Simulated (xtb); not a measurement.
CH8NSi (charge +1): geometry relaxation (part 5 of 5)

CH8NSi, charge +1; GFN2-xTB (xtb 6.7.1). The atoms were displaced at random from an optimised geometry.

Geometry of the input (Å):
```
C  -1.2994  0.7796  0.1569
Si -0.2845  -0.5939  -0.5774
N  1.2162  -0.3519  0.4623
H  -2.2779  0.7859  -0.8083
H  -0.9754  1.7550  -0.1141
H  -1.4890  0.5976  0.9037
H  -0.5525  -2.1084  -0.2596
H  0.5579  -0.3227  -1.7386
H  2.1741  -0.8890  0.1720
H  1.2232  -0.2226  1.6213
H  1.7841  0.5555  0.4870
```

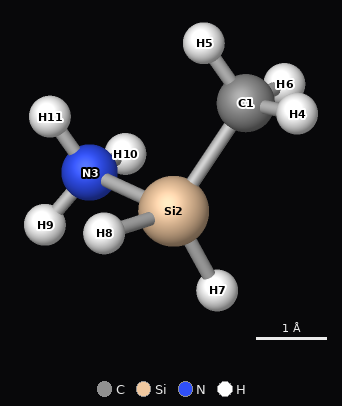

Figure 1. The geometry at step 25 of the log (ball-and-stick view, seen at a tilt; atoms are numbered from 1 in the order of the input).

### Trajectory as extended XYZ, continued
```
11
Properties=species:S:1:pos:R:3 step=23 energy=-284.57166
C    -1.3450    0.7638   -0.0272
Si   -0.1716   -0.5785   -0.6241
N     1.3766   -0.2923    0.5436
H    -2.2749    0.7379   -0.5911
H    -0.9311    1.7641   -0.1535
H    -1.6131    0.6450    1.0225
H    -0.4707   -1.9558   -0.2574
H     0.4852   -0.3857   -1.9095
H     2.1208   -0.9634    0.3502
H     1.1288   -0.3910    1.5288
H     1.7719    0.6409    0.4230
11
Properties=species:S:1:pos:R:3 step=24 energy=-284.57166
C    -1.3450    0.7638   -0.0274
Si   -0.1716   -0.5786   -0.6240
N     1.3766   -0.2923    0.5437
H    -2.2750    0.7379   -0.5911
H    -0.9311    1.7642   -0.1539
H    -1.6128    0.6454    1.0225
H    -0.4709   -1.9558   -0.2572
H     0.4851   -0.3861   -1.9095
H     2.1213   -0.9626    0.3493
H     1.1291   -0.3923    1.5288
H     1.7711    0.6414    0.4241
11
Properties=species:S:1:pos:R:3 step=25 energy=-284.57166
C    -1.3449    0.7640   -0.0275
Si   -0.1716   -0.5787   -0.6239
N     1.3766   -0.2923    0.5437
H    -2.2751    0.7378   -0.5909
H    -0.9310    1.7643   -0.1545
H    -1.6124    0.6458    1.0225
H    -0.4711   -1.9558   -0.2568
H     0.4852   -0.3865   -1.9094
H     2.1218   -0.9616    0.3481
H     1.1294   -0.3939    1.5287
H     1.7701    0.6419    0.4254
11
Properties=species:S:1:pos:R:3 step=26 energy=-284.57166
C    -1.3448    0.7641   -0.0276
Si   -0.1717   -0.5787   -0.6239
N     1.3765   -0.2924    0.5437
H    -2.2752    0.7377   -0.5907
H    -0.9310    1.7644   -0.1551
H    -1.6120    0.6463    1.0225
H    -0.4713   -1.9557   -0.2565
H     0.4851   -0.3870   -1.9095
H     2.1224   -0.9606    0.3471
H     1.1297   -0.3955    1.5287
H     1.7691    0.6424    0.4266
```

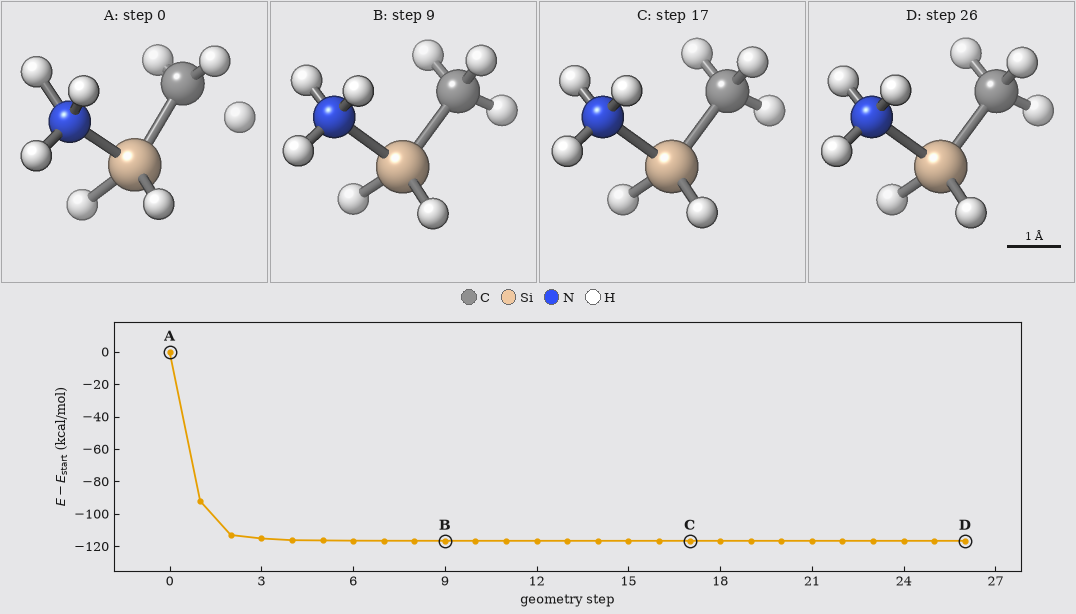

Figure 2. Frames of the relaxation (ball-and-stick view, seen at a tilt) above the curves, on which the letters mark them (steps are counted from 0).

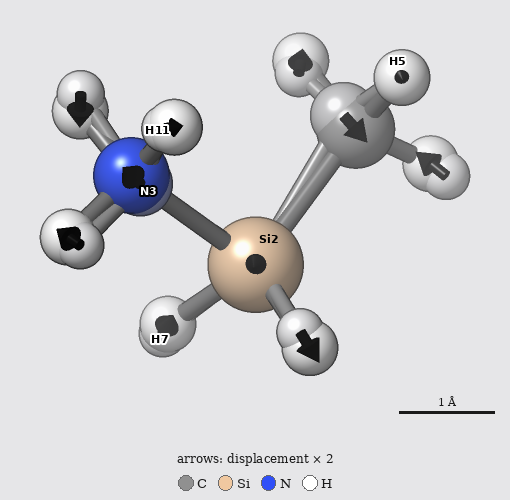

Figure 3. Start (faint) and end (solid) with the displacements as black arrows, magnified 2 times (ball-and-stick view, seen at a tilt). The two geometries are laid on each other by the best rigid fit. The largest moves after the best rigid fit, 0.22 Å, are those of H4 and H10. Largest moves by element: H 0.22 Å, C 0.19 Å, N 0.19 Å, Si 0.12 Å. Among the contacts that change: C1–H6 0.792 → 1.090 Å, C1–H4 1.374 → 1.088 Å, N3–H10 1.166 → 1.021 Å, Si2–N3 1.842 → 1.960 Å. Among the angles that change: H10–N3–H11 83.1° → 107.2°, H9–N3–H11 87.7° → 107.2°, H5–C1–H6 121.6° → 107.8°. Over 26 geometry steps the energy falls by 116.7 kcal/mol. (Atoms are counted from 1 in the order of the input.)

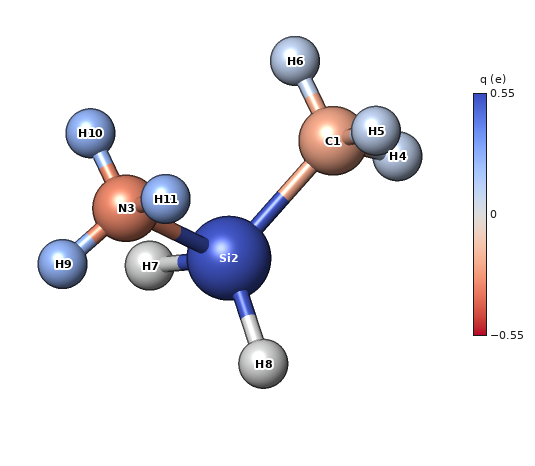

Figure 4. Mulliken charges, as the colour of each atom (ball-and-stick view, seen at a tilt; atoms are numbered from 1 in the order of the input). By element: C −0.22, Si +0.52, N −0.31 and H 0.00 to +0.24 e.

### Results in brief

```tsv
quantity	value
outcome	converged
electrons treated	20
total energy	−10.457816 hartree
dispersion energy	−0.003835 hartree
basis functions	26
HOMO	−16.32 eV
LUMO	−10.73 eV
peak memory	0.075 GiB
```

### Notes

Settings noted for this run: method = gfn2-xtb; task = optimise; opt_level = extreme; x = {}; partner = base.

Run time: the xtb run behind this (11 atoms in its input) took 0.09 s of wall time on one thread of Intel Xeon 6975P-C (Granite Rapids). Command: `xtb start.xyz --opt extreme --chrg 1 -P 1 | tee out.txt`. The host was shared, so the time is rough.
